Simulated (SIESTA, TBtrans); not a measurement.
**5 atomic layers of Ge(001), Ge-terminated, between Au(100) leads (relaxed at zero bias, lead layers held): electron transport**

A study of how the conductance of 5 atomic layers of Ge(001), Ge-terminated, between Au(100) leads (relaxed at zero bias, lead layers held) changes with the level of theory. The current runs along the third cell vector; the first and last atoms are layers of the leads.

Main program and level: SIESTA 5.4.2 and TBtrans 5.4.2; PBE, numerical atomic orbitals (DZP), PseudoDojo norm-conserving files converted to PSML; other levels are named step by step, in the first sound run; inputs show where later runs differ.

## (1) The starting structure

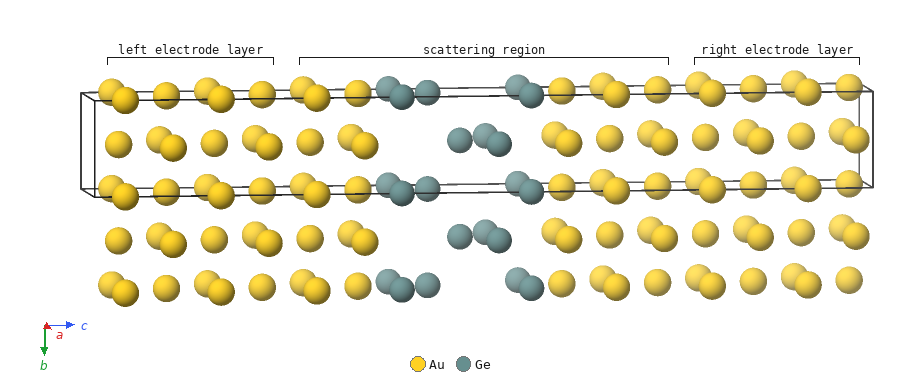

Start, viewed from the side, with the c axis across the page; gold yellow, germanium teal. 1×2×1 cells are drawn. Some periodic images of atoms are drawn too.

The cell holds 31 atoms: 26 Au and 5 Ge. Its edges and angles: a = 4.170 Å, b = 4.170 Å, c = 33.895 Å, α = 90.0°, β = 90.0°, γ = 90.0°. Regions: left electrode layer, 8 atoms (8 Au); scattering region, 15 atoms (10 Au and 5 Ge); right electrode layer, 8 atoms (8 Au). The structure's axis is c.

## (2) Relaxation with the leads held

The cell was put together by a script, and a conductance hangs on how the channel binds, so the channel relaxes first, in a cell of fixed length. The input lists the atoms that are held; the electrode layers are among them, since they must match the electrode run.

File RELAX.fdf:

```
SystemLabel RELAX
NumberOfAtoms 31
NumberOfSpecies 2
%block ChemicalSpeciesLabel
  1 79 Au
  2 32 Ge
%endblock ChemicalSpeciesLabel
LatticeConstant 1.0 Ang
%block LatticeVectors
  4.170000 0.000000 0.000000
  0.000000 4.170000 0.000000
  0.000000 0.000000 33.895206
%endblock LatticeVectors
AtomicCoordinatesFormat Ang
%block AtomicCoordinatesAndAtomicSpecies
  0.000000 0.000000 1.042500 1
  2.085000 2.085000 1.042500 1
  2.085000 0.000000 3.127500 1
  0.000000 2.085000 3.127500 1
  0.000000 0.000000 5.212500 1
  2.085000 2.085000 5.212500 1
  2.085000 0.000000 7.297500 1
  0.000000 2.085000 7.297500 1
  0.000000 0.000000 9.382500 1
  2.085000 2.085000 9.382500 1
  2.085000 0.000000 11.467500 1
  0.000000 2.085000 11.467500 1
  0.000000 0.000000 13.086875 2
  2.085000 0.000000 14.495989 2
  2.085000 2.085000 15.905103 2
  0.000000 2.085000 17.314217 2
  0.000000 0.000000 18.723331 2
  2.085000 0.000000 20.342706 1
  0.000000 2.085000 20.342706 1
  0.000000 0.000000 22.427706 1
  2.085000 2.085000 22.427706 1
  2.085000 0.000000 24.512706 1
  0.000000 2.085000 24.512706 1
  0.000000 0.000000 26.597706 1
  2.085000 2.085000 26.597706 1
  2.085000 0.000000 28.682706 1
  0.000000 2.085000 28.682706 1
  0.000000 0.000000 30.767706 1
  2.085000 2.085000 30.767706 1
  2.085000 0.000000 32.852706 1
  0.000000 2.085000 32.852706 1
%endblock AtomicCoordinatesAndAtomicSpecies
XC.Functional GGA
XC.Authors PBE
PAO.BasisSize DZP
PAO.EnergyShift 0.01 Ry
PAO.SplitNorm 0.15
Mesh.Cutoff 200 Ry
ElectronicTemperature 1200 K
Spin non-polarized
MaxSCFIterations 100
SCF.MustConverge false
SCF.DM.Tolerance 0.001
SCF.H.Tolerance 0.01 eV
SCF.Mixer.Method Pulay
SCF.Mixer.Weight 0.1
SCF.Mixer.History 8
WriteMullikenPop 1
%block kgrid.MonkhorstPack
  3 0 0 0.0
  0 3 0 0.0
  0 0 1 0.0
%endblock kgrid.MonkhorstPack
MD.TypeOfRun Broyden
MD.Steps 14
MD.MaxForceTol 0.1 eV/Ang
MD.MaxDispl 0.15 Ang
Geometry.Must.Converge false
WriteForces true
WriteMDXmol true
%block Geometry.Constraints
  atom [1 -- 8]
  atom [24 -- 31]
%endblock Geometry.Constraints
```

On the command line:

```sh
$ OMP_NUM_THREADS=1 mpirun -n 4 siesta RELAX.fdf > relax.out
```

Log:

```text
[set-up: chosen lines alone; mixer, timer, moment and ruler lines and repeats of a warning are left out throughout]
                           *  WELCOME TO SIESTA  *
reinit: Reading from file RELAX.fdf
reinit: System Label: RELAX
Semicore shell(s) with  8 electrons included in the valence for Au
Semicore shell(s) with 10 electrons included in the valence for Ge
%block PAO.Basis                 # Define Basis set
# WARNING: This information might be incomplete!
Au                    5                    # Species label, number of l-shells
 n=5   0   1                         # n, l, Nzeta
   2.437
   1.000
 n=6   0   2                         # n, l, Nzeta
   6.130      4.444
   1.000      1.000
 n=5   1   1                         # n, l, Nzeta
   2.867
   1.000
 n=6   1   1                         # n, l, Nzeta
   6.130
   1.000
 n=5   2   2                         # n, l, Nzeta
   4.668      3.122
   1.000      1.000
Ge                    4                    # Species label, number of l-shells
 n=4   0   2                         # n, l, Nzeta
   5.264      3.748
   1.000      1.000
 n=4   1   2                         # n, l, Nzeta
   6.996      5.083
   1.000      1.000
 n=3   2   1                         # n, l, Nzeta
   2.782
   1.000
 n=4   2   1                         # n, l, Nzeta
   6.996
   1.000
%endblock PAO.Basis
siesta: System type = bulk
initatomlists: Number of atoms, orbitals, and projectors:     31   584   740
redata: Spin configuration                          = none
redata: Mesh Cutoff                                 =   200.0000 Ry
redata: Max. number of SCF Iter                     =      100
Total number of electrons:   564.000000
siesta: k-grid: Number of k-points = 5
  [ 1 -- 8 ]
  [ 24 -- 31 ]
                        Begin Broyden opt. move =      0
Attempting to read DM from file... Failed...
InitMesh: MESH = 36 x 36 x 300 = 388800
InitMesh: Mesh cutoff (required, used) =   200.000   205.985 Ry
[...]
iscf     Eharris(eV)        E_KS(eV)     FreeEng(eV)     dDmax    Ef(eV) dHmax(eV)
   scf:    1  -114106.543178  -116003.669360  -116004.165301  1.758724  0.172397200.984502
   scf:    2   108404.102705   -45934.315526   -45934.777219 21.181564  1.526967**********
   scf:    3  -113732.229059  -116479.110335  -116479.646159 21.545421 -0.574837 96.554837
   scf:    4  -116787.897810  -116893.781647  -116894.249908  1.095406 -0.748908 24.841145
   scf:    5  -116939.706982  -116930.773556  -116931.403330  0.420807 -0.897529 15.289209
   scf:    6  -116948.288986  -116948.411080  -116948.949218  0.290075 -1.312546 13.648679
   scf:    7  -116917.147250  -116950.622851  -116951.093943  0.375415 -1.776809 22.186418
   scf:    8  -116955.469559  -116953.829671  -116954.303312  0.049694 -1.790513 19.036137
   scf:    9  -116965.119691  -116962.058043  -116962.540825  0.085954 -1.802594  5.136920
   scf:   10  -116960.539074  -116962.298087  -116962.773029  0.077211 -1.871958  4.202277
   scf:   11  -116962.697524  -116962.751375  -116963.230335  0.033189 -1.862530  0.747929
   scf:   12  -116962.771308  -116962.764538  -116963.244558  0.004135 -1.870643  0.642836
[... 124 or more further cycles, with the geometry moves between them ...]
   scf:   10  -116963.067041  -116963.067039  -116963.537244  0.000149 -1.921760  0.005558
SCF Convergence by DM+H criterion
max |DM_out - DM_in|         :     0.0001490686
max |H_out - H_in|      (eV) :     0.0055581255
SCF cycle converged after 10 iterations
[...]
siesta: E_KS(eV) =          -116963.0670
[...]
Max    0.109460    constrained
[...]
Begin Broyden opt. move =     12
[...]
InitMesh: MESH = 36 x 36 x 300 = 388800
InitMesh: Mesh cutoff (required, used) =   200.000   205.985 Ry
[...]
iscf     Eharris(eV)        E_KS(eV)     FreeEng(eV)     dDmax    Ef(eV) dHmax(eV)
   scf:    1  -116958.585952  -116961.601795  -116962.076572  0.033991 -1.904371  7.444038
   scf:    2   -57154.317999   -97075.278870   -97075.906221 13.148842 -0.441941893.077487
   scf:    3  -117053.000929  -116957.295787  -116957.756952 13.068945 -1.924614 15.707624
   scf:    4  -116962.260191  -116962.848981  -116963.319874  0.086882 -1.917920  2.316385
   scf:    5  -116963.063577  -116963.022244  -116963.493099  0.021508 -1.919877  1.548254
   scf:    6  -116963.069824  -116963.049507  -116963.519963  0.006509 -1.920762  0.976416
   scf:    7  -116963.075071  -116963.065168  -116963.535299  0.005418 -1.921719  0.478423
   scf:    8  -116963.068140  -116963.066913  -116963.537028  0.001275 -1.921678  0.342655
   scf:    9  -116963.070430  -116963.069108  -116963.539095  0.002372 -1.921986  0.139198
   scf:   10  -116963.069675  -116963.069487  -116963.539448  0.001010 -1.922008  0.039076
   scf:   11  -116963.069538  -116963.069525  -116963.539477  0.000302 -1.922015  0.003396
SCF Convergence by DM+H criterion
max |DM_out - DM_in|         :     0.0003019497
max |H_out - H_in|      (eV) :     0.0033964732
SCF cycle converged after 11 iterations
[...]
siesta: E_KS(eV) =          -116963.0695
[...]
Max    0.081648    constrained
[...]
outcoor: Relaxed atomic coordinates (Ang):
[...]
siesta: Final energy (eV):
siesta:  Band Struct. =  -17986.622345
siesta:       Kinetic =   39185.749938
siesta:       Hartree =   54602.797945
siesta:         Edftu =       0.000000
siesta:       Eso     =       0.000000
siesta:    Ext. field =       0.000000
siesta:         Exch. =  -20160.545569
siesta:         Corr. =   -1229.124951
siesta:     Bulk bias =       0.000000
siesta:   Exch.-corr. =  -21389.670520
siesta:  Ion-electron = -151177.716793
siesta:       Ion-ion =  -38184.230095
siesta:       Ekinion =       0.000000
siesta: D3 dispersion =       0.000000
siesta:         Total = -116963.069525
siesta:         Fermi =      -1.922015
siesta: Atomic forces (eV/Ang):
siesta:      1   -0.000000   -0.000000    0.056295
siesta:      2    0.000000    0.000000    0.038005
siesta:      3   -0.000000   -0.000000   -0.030388
siesta:      4    0.000000    0.000000   -0.077351
siesta:      5   -0.000000   -0.000000    0.125350
siesta:      6   -0.000000    0.000000    0.038070
siesta:      7    0.000000    0.000000   -0.340315
siesta:      8    0.000001    0.000000   -0.345234
siesta:      9    0.000000    0.000000   -0.018773
siesta:     10   -0.000001   -0.000001    0.009436
siesta:     11    0.000000    0.000001   -0.007462
siesta:     12    0.000000   -0.000001   -0.050601
siesta:     13   -0.000005    0.000001   -0.033486
siesta:     14    0.000005   -0.000003   -0.016939
siesta:     15   -0.000002    0.000003    0.002835
siesta:     16    0.000001   -0.000006    0.032804
siesta:     17   -0.000000    0.000006    0.068365
siesta:     18    0.000000    0.000001    0.059270
siesta:     19    0.000000   -0.000003    0.036788
siesta:     20   -0.000000    0.000003    0.081648
siesta:     21   -0.000001   -0.000003    0.069947
siesta:     22    0.000001    0.000000    0.063851
siesta:     23    0.000000   -0.000002    0.038770
siesta:     24   -0.000000    0.000000    0.153516
siesta:     25   -0.000000    0.000000    0.236799
siesta:     26   -0.000000   -0.000000   -0.013199
siesta:     27    0.000000    0.000000   -0.064738
siesta:     28   -0.000000    0.000000    0.034834
siesta:     29    0.000000   -0.000000    0.052624
siesta:     30    0.000000   -0.000000   -0.026469
siesta:     31   -0.000000   -0.000000   -0.074688
siesta: ----------------------------------------
siesta:    Tot   -0.000000   -0.000002    0.099566
[...]
WARNING: BASIS_ENTHALPY and BASIS_HARRIS_ENTHALPY files are deprecated. They will be removed in future releases.
[...]
Mulliken Atomic Populations:
Atom #   charge [q] valence [e]  Species
     1    -0.001245   19.001245  Au
     2    -0.000102   19.000102  Au
     3    -0.000938   19.000938  Au
     4    -0.000186   19.000186  Au
     5     0.007072   18.992928  Au
     6     0.004918   18.995082  Au
     7     0.002093   18.997907  Au
     8    -0.010896   19.010896  Au
     9     0.009826   18.990174  Au
    10    -0.068107   19.068107  Au
    11     0.158057   18.841943  Au
    12     0.430697   18.569303  Au
    13    -0.631355   14.631355  Ge
    14     0.101204   13.898796  Ge
    15    -0.001380   14.001380  Ge
    16     0.100371   13.899629  Ge
    17    -0.627736   14.627736  Ge
    18     0.425554   18.574446  Au
    19     0.152368   18.847632  Au
    20     0.015593   18.984407  Au
    21    -0.059232   19.059232  Au
    22    -0.014111   19.014111  Au
    23    -0.001015   19.001015  Au
    24     0.003407   18.996593  Au
    25     0.001567   18.998433  Au
    26     0.002640   18.997360  Au
    27     0.001977   18.998023  Au
    28    -0.001488   19.001488  Au
    29    -0.000328   19.000328  Au
    30     0.000393   18.999607  Au
    31     0.000381   18.999619  Au
--------------------
 Total    -0.000000
[...]
Job completed
Job completed
```

It took 6.1 min on 4 MPI ranks of Arm Neoverse V1, shared host; peak memory 0.95 GiB.

Relaxation path:

```csv
step,energy less that of the first step (eV)
1,0.0000
2,-0.0467
3,-0.2252
4,-0.2263
5,-0.2669
6,-0.2701
7,-0.2792
8,-0.2854
9,-0.2919
10,-0.2924
11,-0.2922
12,-0.2933
```

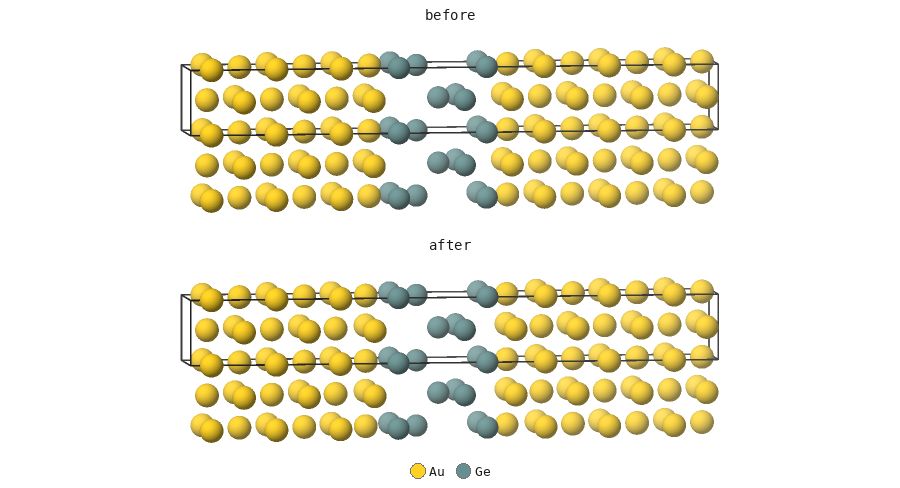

Before and after, at one scale.

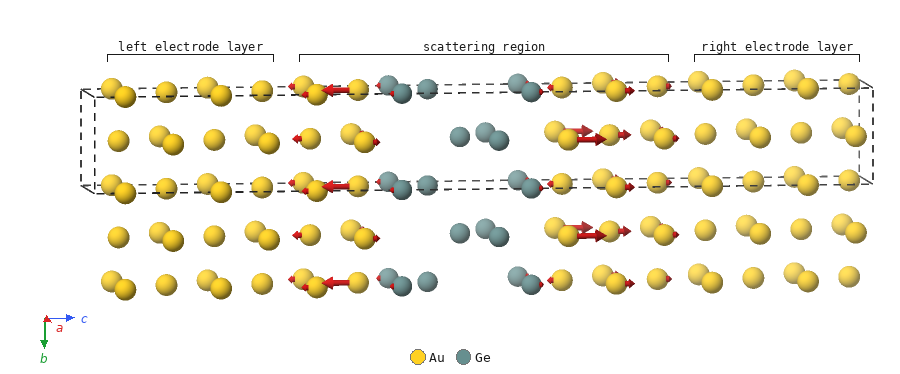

Displacements in the relaxation, exaggerated; the longest in the cell stands for 0.24 Å. 1×2×1 cells are drawn. Some periodic images of atoms are drawn too.

The atoms that moved most (Å):

```csv
atom,dx,dy,dz,length
Au19,0.000,0.000,0.238,0.238
Au11,0.000,0.000,-0.225,0.225
Au21,0.000,0.000,0.106,0.106
Au20,0.000,0.000,0.080,0.080
Au10,0.000,0.000,-0.076,0.076
Au12,0.000,0.000,0.056,0.056
Au9,0.000,0.000,-0.055,0.055
Au23,0.000,0.000,0.051,0.051
```

The relaxed structure:

```xyz
31
Lattice="4.1700 0.0000 0.0000 0.0000 4.1700 0.0000 0.0000 0.0000 33.8952" Properties=species:S:1:pos:R:3 pbc="T T T"
Au    0.0000    0.0000    1.0425
Au    2.0850    2.0850    1.0425
Au    2.0850    0.0000    3.1275
Au    0.0000    2.0850    3.1275
Au    0.0000    0.0000    5.2125
Au    2.0850    2.0850    5.2125
Au    2.0850    0.0000    7.2975
Au    0.0000    2.0850    7.2975
Au    0.0000    0.0000    9.3270
Au    2.0850    2.0850    9.3062
Au    2.0850    0.0000   11.2429
Au    0.0000    2.0850   11.5234
Ge    0.0000    0.0000   13.0531
Ge    2.0850    0.0000   14.4989
Ge    2.0850    2.0850   15.9045
Ge    0.0000    2.0850   17.3092
Ge    0.0000    0.0000   18.7592
Au    2.0850    0.0000   20.2924
Au    0.0000    2.0850   20.5811
Au    0.0000    0.0000   22.5076
Au    2.0850    2.0850   22.5336
Au    2.0850    0.0000   24.5590
Au    0.0000    2.0850   24.5635
Au    0.0000    0.0000   26.5977
Au    2.0850    2.0850   26.5977
Au    2.0850    0.0000   28.6827
Au    0.0000    2.0850   28.6827
Au    0.0000    0.0000   30.7677
Au    2.0850    2.0850   30.7677
Au    2.0850    0.0000   32.8527
Au    0.0000    2.0850   32.8527
```

Numbers from this step:

```yaml
free_energy: -116963.5395 eV
fermi_energy: -1.922 eV
orbitals: 584
largest_force_component_on_a_free_atom: 0.08165 eV/Å
geometry_steps: 13
```

The path lists 12 of the run's 13 geometries; the energy of the last one is missing from the table. From the first geometry to the last the energy changes by -0.296 eV.

[end of part 1 of 3]

[Logs are printed without paths, hosts, clocks, repeated set-up lines and the standing remarks that a program may print on its own settings, such as how far it seeks lower states.]

[Hosts, paths, dates, database ids (printed as entryN), source tags and the programs' standing remarks are cut or masked in the printed files.]

[The hand estimate by Mott's formula is printed only where it lies within 25 % of the full integral.]
